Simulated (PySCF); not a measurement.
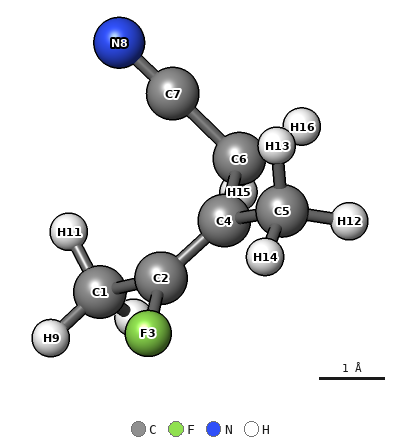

Figure 1. The structure (ball-and-stick view, seen at a tilt; atoms are numbered from 1 in the order of the input). Bond lengths as drawn: C–C 1.33 to 1.51 Å, C–F 1.36 Å, C–H 1.09 Å and C–N 1.14 Å.

Spin–spin coupling calculation, with input and output: C6H8FN

C6H8FN, computed with revPBE/cc-pVDZ indirect spin-spin coupling, non-relativistic, gas phase (PySCF 2.14.0).

The geometry comes from this level: GFN2-xTB. Figures and captions count atoms from 1; the log counts them from 0 in places.

### Input file
```
{"job": {"kind": "j", "xc": "revPBE", "basis": "cc-pVDZ"}, "charge": 0, "multiplicity": 1}
C     -1.779191     0.969776     0.450217
C     -1.014829    -0.311932     0.400906
F     -1.663217    -1.348013     0.993925
C      0.172908    -0.526232    -0.155461
C      0.870957    -1.849684    -0.142908
C      0.906319     0.618575    -0.819314
C      1.440906     1.506686     0.184923
N      1.854951     2.195082     0.997942
H     -2.648655     0.841284     1.089401
H     -2.121085     1.256620    -0.544862
H     -1.162613     1.773771     0.848409
H      1.049010    -2.192868    -1.162431
H      1.835491    -1.759783     0.356862
H      0.275631    -2.594449     0.377408
H      0.240060     1.194599    -1.468210
H      1.735760     0.235512    -1.418219
```

The first line tells a small driver script what to run in PySCF; the rest is the geometry in Å.

Hardware: 1 CPU thread, shared host.

Launch command:
```bash
OMP_NUM_THREADS=1 python <driver script> task.json out
```

### What the program printed
```
coarse grid: 13624 points
cycle   1  E = -387.7823778084  dE =  8.783e-01  |g| = 6.982e-01  |ddm| = 7.941e+00
cycle   2  E = -387.4570674951  dE =  3.253e-01  |g| = 1.390e+00  |ddm| = 3.189e+00
cycle   3  E = -387.8488927308  dE = -3.918e-01  |g| = 4.494e-01  |ddm| = 2.138e+00
cycle   4  E = -387.8945472810  dE = -4.565e-02  |g| = 8.535e-02  |ddm| = 6.058e-01
cycle   5  E = -387.8954989187  dE = -9.516e-04  |g| = 5.357e-02  |ddm| = 1.836e-01
cycle   6  E = -387.8962056379  dE = -7.067e-04  |g| = 1.435e-02  |ddm| = 9.245e-02
cycle   7  E = -387.8962482326  dE = -4.259e-05  |g| = 5.795e-03  |ddm| = 2.783e-02
cycle   8  E = -387.8962552631  dE = -7.031e-06  |g| = 9.757e-04  |ddm| = 9.204e-03
final grid: 132824 points
cycle   9  E = -387.9145456483  dE = -5.363e-05  |g| = 1.440e-02  |ddm| = 1.076e-01
cycle  10  E = -387.9144741634  dE =  7.148e-05  |g| = 2.281e-02  |ddm| = 6.408e-02
cycle  11  E = -387.9145948812  dE = -1.207e-04  |g| = 4.971e-03  |ddm| = 3.873e-02
cycle  12  E = -387.9145993588  dE = -4.478e-06  |g| = 1.433e-03  |ddm| = 7.767e-03
cycle  13  E = -387.9145997825  dE = -4.238e-07  |g| = 5.098e-04  |ddm| = 2.183e-03
cycle  14  E = -387.9145998348  dE = -5.229e-08  |g| = 1.368e-04  |ddm| = 6.955e-04
cycle  15  E = -387.9145998391  dE = -4.288e-09  |g| = 5.415e-05  |ddm| = 2.670e-04
cycle  16  E = -387.9145998399  dE = -7.265e-10  |g| = 7.785e-06  |ddm| = 8.469e-05
```

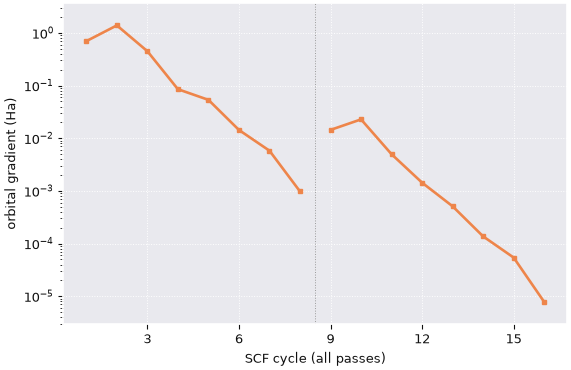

Figure 2. Convergence of the self-consistent field: orbital gradient against the SCF cycle. The dotted line marks the change from a coarse to the final integration grid. The first 8 cycles use a coarse grid, the final grid takes over at cycle 9, and the field converges after 16 cycles in all.

```
converged SCF energy = -387.9145998399

Indirect spin-spin couplings (Hz)
  i      j    bonds     total        FC       PSO       DSO        SD
  0 C    1 C    1     65.178    66.307    -1.408     0.278         -
  0 C    2 F    2     21.161    24.860    -4.106    -0.081     0.488
  0 C    3 C    2      5.305     5.585    -0.270    -0.010         -
  0 C    4 C    3      1.751     1.784     0.041    -0.074         -
  0 C    5 C    3      0.652     0.660    -0.043     0.034         -
  0 C    6 C    4     -0.642    -0.665    -0.025     0.048         -
  0 C    8 H    1    134.450   132.901     0.769     0.780         -
  0 C    9 H    1    132.530   130.862     0.882     0.786         -
  0 C   10 H    1    135.642   134.106     0.728     0.808         -
  0 C   11 H    4     -0.961    -0.878     0.197    -0.280         -
  0 C   12 H    4     -1.041    -0.958     0.197    -0.281         -
  0 C   13 H    4     -0.268    -0.150     0.166    -0.284         -
  0 C   15 H    4     -0.213    -0.120     0.220    -0.314         -
  1 C    2 F    1   -246.783  -243.287    -6.129     1.036     1.597
  1 C    3 C    1    107.022   114.586    -7.899     0.335         -
  1 C    4 C    2     -1.821    -1.624    -0.199     0.002         -
  1 C    5 C    2      4.360     4.395    -0.076     0.042         -
  1 C    6 C    3      3.143     3.101    -0.016     0.057         -
  1 C    8 H    2     -6.227    -6.088    -0.178     0.039         -
  1 C    9 H    2     -3.555    -3.544    -0.073     0.062         -
  1 C   10 H    2     -1.150    -1.127    -0.110     0.087         -
  1 C   11 H    3      5.224     5.354     0.140    -0.271         -
  1 C   12 H    3      5.290     5.413     0.142    -0.264         -
  1 C   13 H    3      2.788     3.096    -0.422     0.114         -
  1 C   14 H    3      3.450     3.515    -0.242     0.177         -
  1 C   15 H    3      5.898     6.012     0.249    -0.363         -
  2 F    3 C    2     22.099    30.637   -17.822    -0.067     9.351
  2 F    4 C    3      2.262     5.005    -2.854     0.050     0.061
  2 F    5 C    3      2.356     3.170    -1.458    -0.291     0.936
  2 F    6 C    4      4.143     3.289     0.537    -0.145     0.461
  2 F    7 N    5     -0.636    -0.236    -0.173     0.076    -0.302
  2 F    8 H    3     14.020    15.194    -0.873     0.492    -0.792
  2 F    9 H    3      1.086     1.454     0.812    -1.262     0.082
  2 F   10 H    3      9.433    10.542     0.457    -1.504    -0.063
  2 F   11 H    4      2.900     4.481    -0.398    -0.849    -0.335
  2 F   12 H    4      3.112     4.640    -0.372    -0.862    -0.293
  2 F   13 H    4      1.077     1.152    -1.340     1.493    -0.228
  2 F   15 H    4      1.111     2.309     0.231    -1.303    -0.126
  3 C    4 C    1     57.316    58.177    -1.117     0.256         -
  3 C    5 C    1     52.306    52.582    -0.567     0.290         -
  3 C    6 C    2     -6.634    -6.484    -0.244     0.094         -
  3 C    7 N    3     -0.797    -0.740    -0.058     0.019    -0.018
  3 C    8 H    3      2.357     2.542     0.247    -0.432         -
  3 C    9 H    3      4.159     4.301    -0.089    -0.053         -
  3 C   10 H    3      2.937     3.099    -0.183     0.021         -
  3 C   11 H    2     -5.171    -5.191     0.009     0.011         -
  3 C   12 H    2     -5.570    -5.600     0.007     0.023         -
  3 C   13 H    2     -1.492    -1.394    -0.101     0.003         -
  3 C   14 H    2     -3.887    -3.979     0.052     0.041         -
  3 C   15 H    2     -4.717    -4.780     0.009     0.054         -
  4 C    5 C    2      0.666     0.805    -0.154     0.015         -
  4 C    6 C    3      0.806     0.782     0.024     0.000         -
  4 C    8 H    4      0.718     0.834     0.203    -0.319         -
  4 C    9 H    4     -1.317    -1.230     0.166    -0.253         -
  4 C   10 H    4     -0.969    -0.878     0.161    -0.251         -
  4 C   11 H    1    133.241   131.645     0.843     0.753         -
  4 C   12 H    1    133.840   132.275     0.804     0.760         -
  4 C   13 H    1    133.734   132.287     0.661     0.786         -
  4 C   14 H    3      2.587     2.716     0.205    -0.334         -
  4 C   15 H    3      4.231     4.138    -0.093     0.185         -
  5 C    6 C    1     71.236    72.495    -1.541     0.282         -
  5 C    7 N    2      3.857     3.492     0.400     0.064    -0.099
  5 C    8 H    4      1.115     1.196     0.218    -0.299         -
  5 C    9 H    4     -0.651    -0.693    -0.094     0.136         -
  5 C   11 H    3      2.166     2.132    -0.019     0.053         -
  5 C   12 H    3      2.001     1.979    -0.045     0.067         -
  5 C   13 H    3      7.213     7.345     0.250    -0.382         -
  5 C   14 H    1    146.998   145.453     0.538     1.007         -
  5 C   15 H    1    149.313   147.794     0.536     0.982         -
  6 C    7 N    1    -10.056    -6.819     1.334    -0.020    -4.552
  6 C    9 H    5      1.893     1.849     0.016     0.028         -
  6 C   10 H    5      1.096     0.935    -0.344     0.506         -
  6 C   11 H    4     -1.134    -1.118     0.132    -0.148         -
  6 C   12 H    4     -1.072    -1.157    -0.102     0.187         -
  6 C   14 H    2     -6.814    -6.827    -0.042     0.055         -
  6 C   15 H    2     -6.175    -6.172    -0.040     0.037         -
  7 N   14 H    3     -1.478    -1.458    -0.233     0.193     0.020
  7 N   15 H    3     -1.419    -1.417    -0.223     0.196     0.024
  8 H    9 H    2    -12.080   -11.717     1.985    -2.349         -
  8 H   10 H    2    -11.693   -11.314     1.930    -2.308         -
  8 H   11 H    5     -0.375     0.016     0.853    -1.245         -
  8 H   13 H    5     -0.327     0.017     0.667    -1.011         -
  8 H   14 H    5     -0.344    -0.068     0.743    -1.019         -
  8 H   15 H    5     -0.154     0.314     1.100    -1.568         -
  9 H   10 H    2    -13.253   -12.934     1.911    -2.231         -
  9 H   11 H    5      2.618     2.819     0.454    -0.654         -
  9 H   12 H    5      2.896     3.255     0.848    -1.207         -
  9 H   13 H    5     -0.290     0.061     0.716    -1.066         -
  9 H   14 H    5      1.567     0.936    -1.445     2.077         -
  9 H   15 H    5      0.362     0.615     0.652    -0.905         -
 10 H   11 H    5      2.204     2.547     0.814    -1.157         -
 10 H   12 H    5      1.618     1.832     0.482    -0.696         -
 10 H   13 H    5     -0.312     0.050     0.733    -1.095         -
 10 H   14 H    5      1.771     1.407    -0.707     1.072         -
 10 H   15 H    5     -0.281     0.077     0.850    -1.208         -
 11 H   12 H    2    -13.037   -12.667     2.001    -2.371         -
 11 H   13 H    2    -10.854   -10.460     1.948    -2.342         -
 11 H   14 H    4     -1.202    -1.033     0.474    -0.643         -
 12 H   13 H    2    -11.048   -10.658     1.926    -2.317         -
 12 H   14 H    4     -1.364    -0.902     1.137    -1.599         -
 14 H   15 H    2    -13.546   -13.221     1.668    -1.993         -
```

### Summary

- outcome: converged
- total energy: −387.914600 hartree
- HOMO: −5.67 eV
- LUMO: −0.58 eV
- dipole moment: 3.21 D
- wall time: 29 s
- peak memory: 0.54 GiB

### Notes

Settings chosen away from the usual ones: revPBE/cc-pVDZ.

Hardware used: one thread of Arm Neoverse V2. The machine was shared with other jobs.
